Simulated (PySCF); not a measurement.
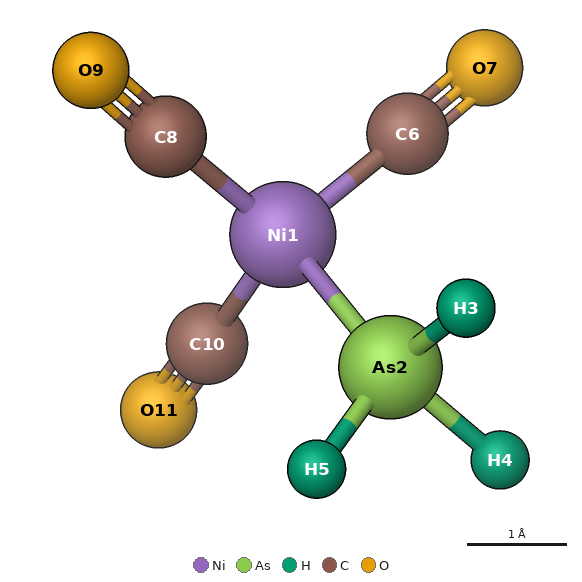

The species is neutral and a spin singlet. The geometry was computed by an optimisation with PBE0-D3(BJ)/def2-SVP. No frequency run is at hand to confirm it as a minimum.

Give the bond lengths.

| bond | length (Å) |
| --- | --- |
| Ni1–As2 | 2.311 |
| Ni1–C6 | 1.788 |
| Ni1–C8 | 1.790 |
| Ni1–C10 | 1.789 |
| As2–H3 | 1.516 |
| As2–H4 | 1.516 |
| As2–H5 | 1.516 |
| C6–O7 | 1.142 |
| C8–O9 | 1.142 |
| C10–O11 | 1.142 |

Timing: the PBE0-D3(BJ)/def2-SVP geometry optimisation behind this (11 atoms in its input) took 2.7 min on one thread of Arm Neoverse V2, with a peak memory of 0.73 GiB. The host was shared with other jobs, which can slow a run.
